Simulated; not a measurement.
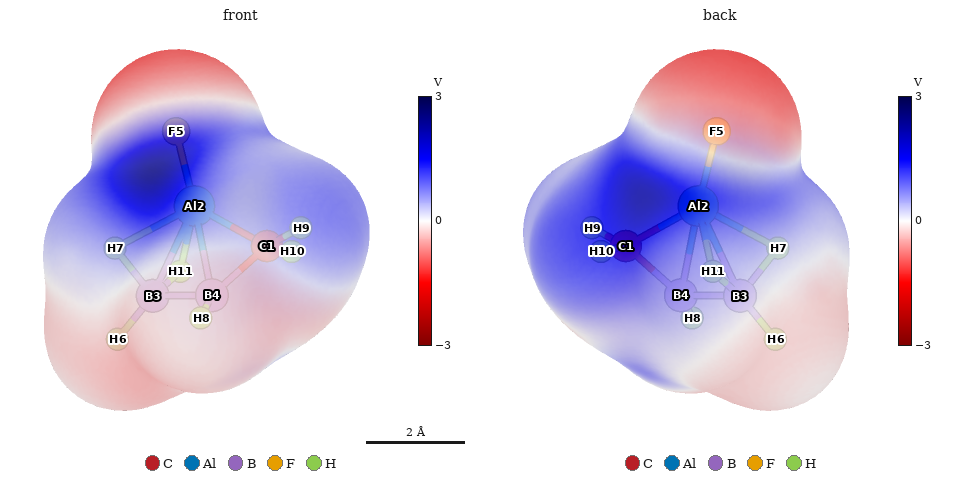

Figure. CH₆AlB₂F. The molecular electrostatic potential painted on the density surface at 0.001 e/bohr³, seen from the front and from behind; the colour scale runs from red (negative) to blue (positive).

Geometry: r2SCAN-D4/def2-SVP.

These are results of an electronic-structure code, isolated molecule in a Gaussian basis; Kohn-Sham density functional theory, functional PBE0, not measurements.

```tsv
atom	x (Å)	y (Å)	z (Å)
C	-0.3049	-0.0297	0.1439
Al	-2.0692	0.8176	0.2760
B	-2.7515	-0.9457	1.0161
B	-1.0092	-0.9225	1.1720
F	-2.6878	2.3235	-0.0490
H	-3.5350	-1.8045	1.3234
H	-3.1221	0.1163	1.6454
H	-0.4684	-1.2700	2.1978
H	0.7183	0.3538	0.2173
H	-0.5661	-0.2673	-0.9137
H	-3.0333	-0.5870	-0.2228
```

Question: Describe the electrostatic potential map.

Answer: The most negative region (about −1.0 V) lies over F5, the most positive (about +2.3 V) over Al2.

Question: What dipole moment does the calculation give?

Answer: Its dipole moment is 1.07 D.

Timing: the run behind this (11 atoms in its input) took 7.8 s (wall time) on 2 threads of Arm Neoverse V2. The command was `dft run input.yaml --threads 2 --pin off --max-ram 4350MiB --events-out events.jsonl --progress --plain --runs-dir runs`. The host was shared, and the program was a development build.
